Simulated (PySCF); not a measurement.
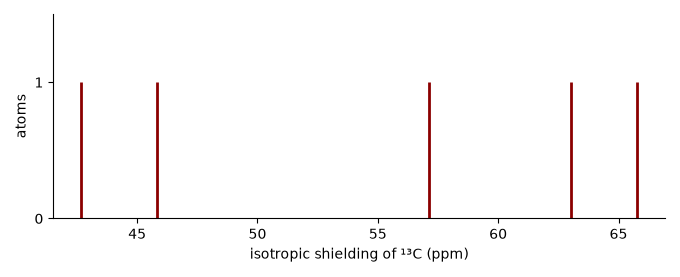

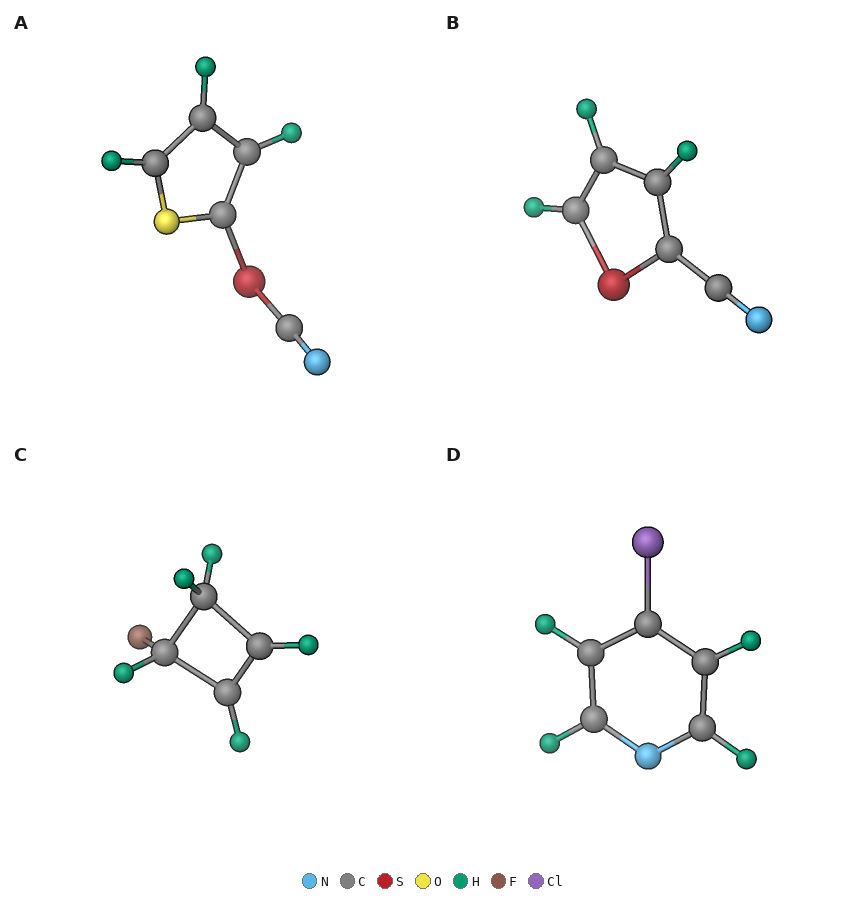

The sticks are computed shieldings of one of the molecules, for one fixed geometry (PBE0-D3(BJ)/def2-SVP) with near-equal lines merged to their mean. Low shielding means a high chemical shift. Method: GIAO PBE0/pcSseg-0 NMR shielding, non-relativistic, gas phase (PySCF 2.14.0).

Which molecule gives this pattern?

B, `N#Cc1cccs1`. Its 5 C atoms give lines at 42.7, 45.8, 57.1, 63.0, 65.8 ppm.

Timing: 4 timed runs behind this (PBE0/pcSseg-0 NMR shielding; inputs of 10 to 11 atoms) took 3.2 to 7.4 s of wall time each, on one thread (processor not recorded).
